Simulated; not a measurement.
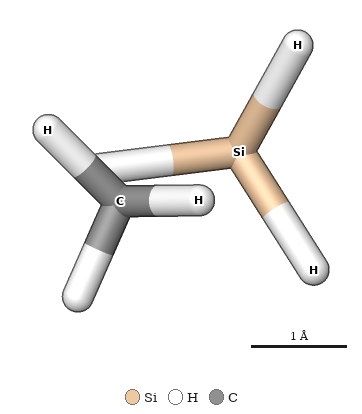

Figure 1. The input geometry (stick view, seen at a tilt).

# Molecular dynamics of CH$_{6}$Si (part 1 of 5)

- system: CH$_{6}$Si
- method: RKS B3LYP-D4/def2-SVP

It belongs to a series of runs on one base structure; here: dynamics from the highest image of the converged band.

**Input**
```yaml
crystal:
  periodic: [false, false, false]
  atoms:
    - { symbol: Si, position_ang: [-0.376353, -0.046133, 0.396665] }
    - { symbol: H, position_ang: [0.755186, -0.174389, 1.398184] }
    - { symbol: C, position_ang: [1.942791, -0.003881, 0.388274] }
    - { symbol: H, position_ang: [2.359257, -0.999098, 0.585565] }
    - { symbol: H, position_ang: [2.055505, 0.273249, -0.664698] }
    - { symbol: H, position_ang: [2.389706, 0.757508, 1.040003] }
    - { symbol: H, position_ang: [-0.35761, 1.290824, -0.275607] }
    - { symbol: H, position_ang: [-0.288082, -1.098079, -0.663586] }
basis:
  gaussian: { orbitals: def2-SVP }
hamiltonian:
  xc: b3lyp
  dispersion: d4
md:
  timestep: 0.5
  n_steps: 200
  ensemble: nve
  temperature: 100.0
  initial_velocities: maxwell_boltzmann
  seed: 2506
```

Run as:
```bash
dft run input.yaml --threads 1 --pin off --max-ram 2048MiB --backend cpu --events-out ev --progress --plain --runs-dir out
```

**Output**
```
Engine: dft, aarch64-unknown-linux-gnu
Functional definition: B3LYP
  parameter a0 = 0.2
  parameter ax = 0.72
  parameter ac = 0.81
  exchange = (1 - a0 - ax)*slater_x + ax*b88_x + a0*exact_x
  correlation = (1 - ac)*vwn_rpa_c + ac*lyp_c
672 factors; integrals over basis functions are off by at most 3.3e-4 eV
mean field evaluation 1: about -9000.5933 eV, gradient 4.7e1 eV
mean field evaluation 2: about -8988.9319 eV, gradient 7.1e1 eV
mean field evaluation 4: about -9006.7609 eV, gradient 4.4e0 eV
mean field evaluation 8: about -9006.8448 eV, gradient 3.1e-2 eV
mean field -9006.84479406 eV, -330.9954411231 hartree, gradient 1.9e-5 eV, S^2 0.000000; 0 other end points of the search recorded, 0 dependent functions left out
the calculation of the forces begins
reference -9006.84501629 eV, -330.9954492898 hartree; 13, 13 occupied and 49, 49 virtual orbitals, 672 factors
md step     0: t =     0.00 fs  T =   100.0 K  F+E_penalty+E_count = -9007.01926504 eV  E_kin = 0.077556 eV  conserved = -9006.94170904 eV  (22 SCF iters)
these checks for a lower state are left out or cut short: starts, cluster_reference, orbital_swaps, neighbouring_geometries, increment
672 factors; integrals over basis functions are off by at most 3.2e-4 eV
mean field evaluation 16: about -9006.8440 eV, gradient 8.8e-4 eV
mean field -9006.84197175 eV, -330.9953374049 hartree, gradient 1.7e-5 eV, S^2 0.000000; 0 other end points of the search recorded, 0 dependent functions left out
the calculation of the forces begins
reference -9006.84219405 eV, -330.9953455743 hartree; 13, 13 occupied and 49, 49 virtual orbitals, 672 factors
md step     1: t =     0.50 fs  T =    96.8 K  F+E_penalty+E_count = -9007.01675591 eV  E_kin = 0.075083 eV  conserved = -9006.94167331 eV  (22 SCF iters)
[... from here on the SCF iterations and repeated set-up lines of each step are left out, up to the last step ...]
md step     2: t =     1.00 fs  T =    88.1 K  F+E_penalty+E_count = -9007.00985936 eV  E_kin = 0.068304 eV  conserved = -9006.94155508 eV  (23 SCF iters)
md step     3: t =     1.50 fs  T =    76.2 K  F+E_penalty+E_count = -9007.00045775 eV  E_kin = 0.059069 eV  conserved = -9006.94138898 eV  (23 SCF iters)
md step     4: t =     2.00 fs  T =    64.4 K  F+E_penalty+E_count = -9006.99116101 eV  E_kin = 0.049929 eV  conserved = -9006.94123169 eV  (21 SCF iters)
md step     5: t =     2.50 fs  T =    55.8 K  F+E_penalty+E_count = -9006.98442667 eV  E_kin = 0.043287 eV  conserved = -9006.94113971 eV  (21 SCF iters)
md step     6: t =     3.00 fs  T =    52.3 K  F+E_penalty+E_count = -9006.98169189 eV  E_kin = 0.040548 eV  conserved = -9006.94114343 eV  (21 SCF iters)
md step     7: t =     3.50 fs  T =    53.7 K  F+E_penalty+E_count = -9006.98290597 eV  E_kin = 0.041672 eV  conserved = -9006.94123362 eV  (21 SCF iters)
md step     8: t =     4.00 fs  T =    58.4 K  F+E_penalty+E_count = -9006.98667180 eV  E_kin = 0.045305 eV  conserved = -9006.94136695 eV  (21 SCF iters)
md step     9: t =     4.50 fs  T =    63.7 K  F+E_penalty+E_count = -9006.99090423 eV  E_kin = 0.049415 eV  conserved = -9006.94148899 eV  (23 SCF iters)
md step    10: t =     5.00 fs  T =    67.2 K  F+E_penalty+E_count = -9006.99366961 eV  E_kin = 0.052112 eV  conserved = -9006.94155789 eV  (23 SCF iters)
md step    11: t =     5.50 fs  T =    67.4 K  F+E_penalty+E_count = -9006.99384425 eV  E_kin = 0.052287 eV  conserved = -9006.94155763 eV  (23 SCF iters)
md step    12: t =     6.00 fs  T =    64.3 K  F+E_penalty+E_count = -9006.99138154 eV  E_kin = 0.049884 eV  conserved = -9006.94149778 eV  (23 SCF iters)
md step    13: t =     6.50 fs  T =    59.0 K  F+E_penalty+E_count = -9006.98718151 eV  E_kin = 0.045778 eV  conserved = -9006.94140364 eV  (23 SCF iters)
md step    14: t =     7.00 fs  T =    53.4 K  F+E_penalty+E_count = -9006.98269885 eV  E_kin = 0.041393 eV  conserved = -9006.94130610 eV  (21 SCF iters)
md step    15: t =     7.50 fs  T =    49.3 K  F+E_penalty+E_count = -9006.97945834 eV  E_kin = 0.038226 eV  conserved = -9006.94123217 eV  (21 SCF iters)
md step    16: t =     8.00 fs  T =    48.3 K  F+E_penalty+E_count = -9006.97862299 eV  E_kin = 0.037423 eV  conserved = -9006.94119976 eV  (21 SCF iters)
md step    17: t =     8.50 fs  T =    50.9 K  F+E_penalty+E_count = -9006.98070494 eV  E_kin = 0.039490 eV  conserved = -9006.94121535 eV  (21 SCF iters)
md step    18: t =     9.00 fs  T =    57.0 K  F+E_penalty+E_count = -9006.98546483 eV  E_kin = 0.044193 eV  conserved = -9006.94127168 eV  (21 SCF iters)
md step    19: t =     9.50 fs  T =    65.3 K  F+E_penalty+E_count = -9006.99202146 eV  E_kin = 0.050671 eV  conserved = -9006.94135031 eV  (24 SCF iters)
md step    20: t =    10.00 fs  T =    74.4 K  F+E_penalty+E_count = -9006.99915517 eV  E_kin = 0.057732 eV  conserved = -9006.94142273 eV  (23 SCF iters)
md step    21: t =    10.50 fs  T =    82.9 K  F+E_penalty+E_count = -9007.00576299 eV  E_kin = 0.064306 eV  conserved = -9006.94145685 eV  (22 SCF iters)
md step    22: t =    11.00 fs  T =    90.2 K  F+E_penalty+E_count = -9007.01136092 eV  E_kin = 0.069934 eV  conserved = -9006.94142710 eV  (23 SCF iters)
md step    23: t =    11.50 fs  T =    96.9 K  F+E_penalty+E_count = -9007.01647277 eV  E_kin = 0.075146 eV  conserved = -9006.94132656 eV  (22 SCF iters)
md step    24: t =    12.00 fs  T =   105.1 K  F+E_penalty+E_count = -9007.02272229 eV  E_kin = 0.081547 eV  conserved = -9006.94117503 eV  (23 SCF iters)
md step    25: t =    12.50 fs  T =   118.0 K  F+E_penalty+E_count = -9007.03251078 eV  E_kin = 0.091494 eV  conserved = -9006.94101694 eV  (22 SCF iters)
md step    26: t =    13.00 fs  T =   138.5 K  F+E_penalty+E_count = -9007.04832805 eV  E_kin = 0.107423 eV  conserved = -9006.94090470 eV  (22 SCF iters)
md step    27: t =    13.50 fs  T =   169.0 K  F+E_penalty+E_count = -9007.07195292 eV  E_kin = 0.131078 eV  conserved = -9006.94087480 eV  (23 SCF iters)
md step    28: t =    14.00 fs  T =   210.1 K  F+E_penalty+E_count = -9007.10390401 eV  E_kin = 0.162973 eV  conserved = -9006.94093062 eV  (22 SCF iters)
md step    29: t =    14.50 fs  T =   260.9 K  F+E_penalty+E_count = -9007.14339685 eV  E_kin = 0.202351 eV  conserved = -9006.94104583 eV  (23 SCF iters)
md step    30: t =    15.00 fs  T =   319.2 K  F+E_penalty+E_count = -9007.18877063 eV  E_kin = 0.247587 eV  conserved = -9006.94118365 eV  (23 SCF iters)
md step    31: t =    15.50 fs  T =   382.6 K  F+E_penalty+E_count = -9007.23807339 eV  E_kin = 0.296747 eV  conserved = -9006.94132685 eV  (23 SCF iters, 3 dispersion substeps)
md step    32: t =    16.00 fs  T =   448.5 K  F+E_penalty+E_count = -9007.28936711 eV  E_kin = 0.347865 eV  conserved = -9006.94150167 eV  (21 SCF iters, 3 dispersion substeps)
md step    33: t =    16.50 fs  T =   514.1 K  F+E_penalty+E_count = -9007.34046170 eV  E_kin = 0.398689 eV  conserved = -9006.94177249 eV  (21 SCF iters, 3 dispersion substeps)
md step    34: t =    17.00 fs  T =   574.9 K  F+E_penalty+E_count = -9007.38807453 eV  E_kin = 0.445857 eV  conserved = -9006.94221792 eV  (21 SCF iters, 3 dispersion substeps)
md step    35: t =    17.50 fs  T =   624.0 K  F+E_penalty+E_count = -9007.42683459 eV  E_kin = 0.483967 eV  conserved = -9006.94286773 eV  (21 SCF iters, 3 dispersion substeps)
md step    36: t =    18.00 fs  T =   651.8 K  F+E_penalty+E_count = -9007.44908084 eV  E_kin = 0.505477 eV  conserved = -9006.94360363 eV  (21 SCF iters, 3 dispersion substeps)
md step    37: t =    18.50 fs  T =   648.3 K  F+E_penalty+E_count = -9007.44686511 eV  E_kin = 0.502794 eV  conserved = -9006.94407062 eV  (21 SCF iters, 3 dispersion substeps)
md step    38: t =    19.00 fs  T =   610.5 K  F+E_penalty+E_count = -9007.41724583 eV  E_kin = 0.473506 eV  conserved = -9006.94373996 eV  (21 SCF iters, 3 dispersion substeps)
md step    39: t =    19.50 fs  T =   550.8 K  F+E_penalty+E_count = -9007.36953456 eV  E_kin = 0.427217 eV  conserved = -9006.94231757 eV  (21 SCF iters, 3 dispersion substeps)
md step    40: t =    20.00 fs  T =   500.3 K  F+E_penalty+E_count = -9007.32836340 eV  E_kin = 0.388000 eV  conserved = -9006.94036322 eV  (22 SCF iters, 3 dispersion substeps)
md step    41: t =    20.50 fs  T =   496.5 K  F+E_penalty+E_count = -9007.32434815 eV  E_kin = 0.385060 eV  conserved = -9006.93928832 eV  (22 SCF iters, 3 dispersion substeps)
md step    42: t =    21.00 fs  T =   558.9 K  F+E_penalty+E_count = -9007.37357783 eV  E_kin = 0.433462 eV  conserved = -9006.94011546 eV  (22 SCF iters, 3 dispersion substeps)
md step    43: t =    21.50 fs  T =   672.0 K  F+E_penalty+E_count = -9007.46343098 eV  E_kin = 0.521147 eV  conserved = -9006.94228368 eV  (23 SCF iters, 3 dispersion substeps)
md step    44: t =    22.00 fs  T =   794.7 K  F+E_penalty+E_count = -9007.56057284 eV  E_kin = 0.616317 eV  conserved = -9006.94425594 eV  (22 SCF iters, 3 dispersion substeps)
md step    45: t =    22.50 fs  T =   887.1 K  F+E_penalty+E_count = -9007.63303268 eV  E_kin = 0.687993 eV  conserved = -9006.94503964 eV  (21 SCF iters, 3 dispersion substeps)
md step    46: t =    23.00 fs  T =   929.4 K  F+E_penalty+E_count = -9007.66552474 eV  E_kin = 0.720827 eV  conserved = -9006.94469775 eV  (21 SCF iters, 3 dispersion substeps)
md step    47: t =    23.50 fs  T =   923.3 K  F+E_penalty+E_count = -9007.65984866 eV  E_kin = 0.716037 eV  conserved = -9006.94381207 eV  (21 SCF iters, 3 dispersion substeps)
md step    48: t =    24.00 fs  T =   882.1 K  F+E_penalty+E_count = -9007.62704305 eV  E_kin = 0.684150 eV  conserved = -9006.94289300 eV  (21 SCF iters, 3 dispersion substeps)
md step    49: t =    24.50 fs  T =   822.1 K  F+E_penalty+E_count = -9007.57979368 eV  E_kin = 0.637614 eV  conserved = -9006.94217980 eV  (21 SCF iters, 3 dispersion substeps)
md step    50: t =    25.00 fs  T =   756.6 K  F+E_penalty+E_count = -9007.52849586 eV  E_kin = 0.586794 eV  conserved = -9006.94170145 eV  (23 SCF iters, 3 dispersion substeps)
md step    51: t =    25.50 fs  T =   695.0 K  F+E_penalty+E_count = -9007.48044047 eV  E_kin = 0.539046 eV  conserved = -9006.94139438 eV  (23 SCF iters, 3 dispersion substeps)
md step    52: t =    26.00 fs  T =   643.8 K  F+E_penalty+E_count = -9007.44050758 eV  E_kin = 0.499324 eV  conserved = -9006.94118335 eV  (23 SCF iters, 3 dispersion substeps)
md step    53: t =    26.50 fs  T =   607.5 K  F+E_penalty+E_count = -9007.41215069 eV  E_kin = 0.471134 eV  conserved = -9006.94101665 eV  (23 SCF iters, 3 dispersion substeps)
md step    54: t =    27.00 fs  T =   589.5 K  F+E_penalty+E_count = -9007.39810201 eV  E_kin = 0.457227 eV  conserved = -9006.94087523 eV  (22 SCF iters, 3 dispersion substeps)
md step    55: t =    27.50 fs  T =   592.9 K  F+E_penalty+E_count = -9007.40063796 eV  E_kin = 0.459868 eV  conserved = -9006.94077041 eV  (23 SCF iters, 3 dispersion substeps)
md step    56: t =    28.00 fs  T =   619.8 K  F+E_penalty+E_count = -9007.42140755 eV  E_kin = 0.480667 eV  conserved = -9006.94074055 eV  (23 SCF iters, 3 dispersion substeps)
md step    57: t =    28.50 fs  T =   670.5 K  F+E_penalty+E_count = -9007.46084829 eV  E_kin = 0.520002 eV  conserved = -9006.94084589 eV  (22 SCF iters, 3 dispersion substeps)
md step    58: t =    29.00 fs  T =   742.8 K  F+E_penalty+E_count = -9007.51721316 eV  E_kin = 0.576053 eV  conserved = -9006.94116019 eV  (23 SCF iters, 3 dispersion substeps)
md step    59: t =    29.50 fs  T =   830.0 K  F+E_penalty+E_count = -9007.58543563 eV  E_kin = 0.643690 eV  conserved = -9006.94174567 eV  (23 SCF iters, 3 dispersion substeps)
md step    60: t =    30.00 fs  T =   920.5 K  F+E_penalty+E_count = -9007.65648837 eV  E_kin = 0.713871 eV  conserved = -9006.94261780 eV  (22 SCF iters, 3 dispersion substeps)
md step    61: t =    30.50 fs  T =   997.8 K  F+E_penalty+E_count = -9007.71755458 eV  E_kin = 0.773869 eV  conserved = -9006.94368604 eV  (23 SCF iters, 3 dispersion substeps)
md step    62: t =    31.00 fs  T =  1043.1 K  F+E_penalty+E_count = -9007.75362335 eV  E_kin = 0.808959 eV  conserved = -9006.94466481 eV  (21 SCF iters, 3 dispersion substeps)
md step    63: t =    31.50 fs  T =  1040.5 K  F+E_penalty+E_count = -9007.75199919 eV  E_kin = 0.806966 eV  conserved = -9006.94503354 eV  (21 SCF iters, 3 dispersion substeps)
md step    64: t =    32.00 fs  T =   987.4 K  F+E_penalty+E_count = -9007.71004076 eV  E_kin = 0.765812 eV  conserved = -9006.94422832 eV  (21 SCF iters, 3 dispersion substeps)
md step    65: t =    32.50 fs  T =   903.3 K  F+E_penalty+E_count = -9007.64279178 eV  E_kin = 0.700588 eV  conserved = -9006.94220370 eV  (23 SCF iters, 3 dispersion substeps)
md step    66: t =    33.00 fs  T =   828.3 K  F+E_penalty+E_count = -9007.58238327 eV  E_kin = 0.642412 eV  conserved = -9006.93997171 eV  (23 SCF iters, 3 dispersion substeps)
md step    67: t =    33.50 fs  T =   803.8 K  F+E_penalty+E_count = -9007.56251175 eV  E_kin = 0.623381 eV  conserved = -9006.93913027 eV  (22 SCF iters, 3 dispersion substeps)
md step    68: t =    34.00 fs  T =   845.0 K  F+E_penalty+E_count = -9007.59567239 eV  E_kin = 0.655357 eV  conserved = -9006.94031555 eV  (21 SCF iters, 3 dispersion substeps)
md step    69: t =    34.50 fs  T =   930.6 K  F+E_penalty+E_count = -9007.66427912 eV  E_kin = 0.721773 eV  conserved = -9006.94250608 eV  (22 SCF iters, 3 dispersion substeps)
md step    70: t =    35.00 fs  T =  1019.5 K  F+E_penalty+E_count = -9007.73489452 eV  E_kin = 0.790692 eV  conserved = -9006.94420287 eV  (23 SCF iters, 3 dispersion substeps)
md step    71: t =    35.50 fs  T =  1076.9 K  F+E_penalty+E_count = -9007.77994913 eV  E_kin = 0.835204 eV  conserved = -9006.94474539 eV  (23 SCF iters, 3 dispersion substeps)
md step    72: t =    36.00 fs  T =  1088.4 K  F+E_penalty+E_count = -9007.78848894 eV  E_kin = 0.844125 eV  conserved = -9006.94436356 eV  (23 SCF iters, 3 dispersion substeps)
md step    73: t =    36.50 fs  T =  1057.8 K  F+E_penalty+E_count = -9007.76396297 eV  E_kin = 0.820402 eV  conserved = -9006.94356121 eV  (22 SCF iters, 3 dispersion substeps)
md step    74: t =    37.00 fs  T =   998.6 K  F+E_penalty+E_count = -9007.71718597 eV  E_kin = 0.774483 eV  conserved = -9006.94270256 eV  (23 SCF iters, 3 dispersion substeps)
md step    75: t =    37.50 fs  T =   926.8 K  F+E_penalty+E_count = -9007.66073234 eV  E_kin = 0.718786 eV  conserved = -9006.94194641 eV  (22 SCF iters, 3 dispersion substeps)
md step    76: t =    38.00 fs  T =   857.2 K  F+E_penalty+E_count = -9007.60617650 eV  E_kin = 0.664845 eV  conserved = -9006.94133139 eV  (23 SCF iters, 3 dispersion substeps)
md step    77: t =    38.50 fs  T =   802.4 K  F+E_penalty+E_count = -9007.56317585 eV  E_kin = 0.622314 eV  conserved = -9006.94086162 eV  (22 SCF iters, 3 dispersion substeps)
md step    78: t =    39.00 fs  T =   771.9 K  F+E_penalty+E_count = -9007.53918700 eV  E_kin = 0.598634 eV  conserved = -9006.94055298 eV  (23 SCF iters, 3 dispersion substeps)
md step    79: t =    39.50 fs  T =   771.9 K  F+E_penalty+E_count = -9007.53911267 eV  E_kin = 0.598666 eV  conserved = -9006.94044688 eV  (23 SCF iters, 3 dispersion substeps)
md step    80: t =    40.00 fs  T =   804.6 K  F+E_penalty+E_count = -9007.56462643 eV  E_kin = 0.624020 eV  conserved = -9006.94060634 eV  (23 SCF iters, 3 dispersion substeps)
md step    81: t =    40.50 fs  T =   866.6 K  F+E_penalty+E_count = -9007.61320409 eV  E_kin = 0.672102 eV  conserved = -9006.94110252 eV  (23 SCF iters, 3 dispersion substeps)
md step    82: t =    41.00 fs  T =   947.9 K  F+E_penalty+E_count = -9007.67711325 eV  E_kin = 0.735129 eV  conserved = -9006.94198407 eV  (22 SCF iters, 3 dispersion substeps)
md step    83: t =    41.50 fs  T =  1031.1 K  F+E_penalty+E_count = -9007.74289384 eV  E_kin = 0.799675 eV  conserved = -9006.94321860 eV  (22 SCF iters, 3 dispersion substeps)
md step    84: t =    42.00 fs  T =  1093.0 K  F+E_penalty+E_count = -9007.79227038 eV  E_kin = 0.847678 eV  conserved = -9006.94459211 eV  (21 SCF iters, 3 dispersion substeps)
md step    85: t =    42.50 fs  T =  1109.3 K  F+E_penalty+E_count = -9007.80594500 eV  E_kin = 0.860345 eV  conserved = -9006.94560000 eV  (21 SCF iters, 3 dispersion substeps)
md step    86: t =    43.00 fs  T =  1065.2 K  F+E_penalty+E_count = -9007.77159397 eV  E_kin = 0.826104 eV  conserved = -9006.94549046 eV  (22 SCF iters, 3 dispersion substeps)
md step    87: t =    43.50 fs  T =   968.4 K  F+E_penalty+E_count = -9007.69477162 eV  E_kin = 0.751023 eV  conserved = -9006.94374837 eV  (21 SCF iters, 3 dispersion substeps)
md step    88: t =    44.00 fs  T =   856.4 K  F+E_penalty+E_count = -9007.60511863 eV  E_kin = 0.664154 eV  conserved = -9006.94096491 eV  (22 SCF iters, 3 dispersion substeps)
md step    89: t =    44.50 fs  T =   782.6 K  F+E_penalty+E_count = -9007.54600132 eV  E_kin = 0.606985 eV  conserved = -9006.93901673 eV  (22 SCF iters, 3 dispersion substeps)
md step    90: t =    45.00 fs  T =   783.2 K  F+E_penalty+E_count = -9007.54685648 eV  E_kin = 0.607396 eV  conserved = -9006.93946075 eV  (23 SCF iters, 3 dispersion substeps)
md step    91: t =    45.50 fs  T =   850.3 K  F+E_penalty+E_count = -9007.60124333 eV  E_kin = 0.659486 eV  conserved = -9006.94175769 eV  (23 SCF iters, 3 dispersion substeps)
md step    92: t =    46.00 fs  T =   941.6 K  F+E_penalty+E_count = -9007.67429196 eV  E_kin = 0.730298 eV  conserved = -9006.94399379 eV  (21 SCF iters, 3 dispersion substeps)
md step    93: t =    46.50 fs  T =  1012.3 K  F+E_penalty+E_count = -9007.73004630 eV  E_kin = 0.785108 eV  conserved = -9006.94493821 eV  (21 SCF iters, 3 dispersion substeps)
md step    94: t =    47.00 fs  T =  1039.1 K  F+E_penalty+E_count = -9007.75058090 eV  E_kin = 0.805910 eV  conserved = -9006.94467085 eV  (21 SCF iters, 3 dispersion substeps)
md step    95: t =    47.50 fs  T =  1022.1 K  F+E_penalty+E_count = -9007.73654736 eV  E_kin = 0.792710 eV  conserved = -9006.94383701 eV  (21 SCF iters, 3 dispersion substeps)
md step    96: t =    48.00 fs  T =   974.1 K  F+E_penalty+E_count = -9007.69844543 eV  E_kin = 0.755504 eV  conserved = -9006.94294141 eV  (21 SCF iters, 3 dispersion substeps)
md step    97: t =    48.50 fs  T =   911.3 K  F+E_penalty+E_count = -9007.64895782 eV  E_kin = 0.706778 eV  conserved = -9006.94217965 eV  (23 SCF iters, 3 dispersion substeps)
md step    98: t =    49.00 fs  T =   848.3 K  F+E_penalty+E_count = -9007.59950310 eV  E_kin = 0.657938 eV  conserved = -9006.94156469 eV  (23 SCF iters, 3 dispersion substeps)
md step    99: t =    49.50 fs  T =   797.5 K  F+E_penalty+E_count = -9007.55959351 eV  E_kin = 0.618523 eV  conserved = -9006.94107072 eV  (23 SCF iters, 3 dispersion substeps)
md step   100: t =    50.00 fs  T =   768.8 K  F+E_penalty+E_count = -9007.53694410 eV  E_kin = 0.596237 eV  conserved = -9006.94070758 eV  (23 SCF iters, 3 dispersion substeps)
md step   101: t =    50.50 fs  T =   769.3 K  F+E_penalty+E_count = -9007.53719391 eV  E_kin = 0.596663 eV  conserved = -9006.94053098 eV  (23 SCF iters, 3 dispersion substeps)
md step   102: t =    51.00 fs  T =   802.5 K  F+E_penalty+E_count = -9007.56300932 eV  E_kin = 0.622385 eV  conserved = -9006.94062403 eV  (22 SCF iters, 3 dispersion substeps)
md step   103: t =    51.50 fs  T =   866.1 K  F+E_penalty+E_count = -9007.61281043 eV  E_kin = 0.671741 eV  conserved = -9006.94106946 eV  (22 SCF iters, 3 dispersion substeps)
md step   104: t =    52.00 fs  T =   951.1 K  F+E_penalty+E_count = -9007.67956977 eV  E_kin = 0.737657 eV  conserved = -9006.94191247 eV  (23 SCF iters, 3 dispersion substeps)
md step   105: t =    52.50 fs  T =  1040.8 K  F+E_penalty+E_count = -9007.75031419 eV  E_kin = 0.807213 eV  conserved = -9006.94310154 eV  (23 SCF iters, 3 dispersion substeps)
md step   106: t =    53.00 fs  T =  1112.6 K  F+E_penalty+E_count = -9007.80726060 eV  E_kin = 0.862858 eV  conserved = -9006.94440229 eV  (23 SCF iters, 3 dispersion substeps)
md step   107: t =    53.50 fs  T =  1143.0 K  F+E_penalty+E_count = -9007.83180735 eV  E_kin = 0.886482 eV  conserved = -9006.94532559 eV  (21 SCF iters, 3 dispersion substeps)
md step   108: t =    54.00 fs  T =  1117.8 K  F+E_penalty+E_count = -9007.81214665 eV  E_kin = 0.866922 eV  conserved = -9006.94522417 eV  (22 SCF iters, 3 dispersion substeps)
```

Time and hardware: the B3LYP-D4/def2-SVP dynamics run behind this (8 atoms in its input) took 4.5 min of wall time on one thread of Arm Neoverse V1, with a peak memory of 0.1 GiB. The host was shared, so the time is rough. The program was a development build.
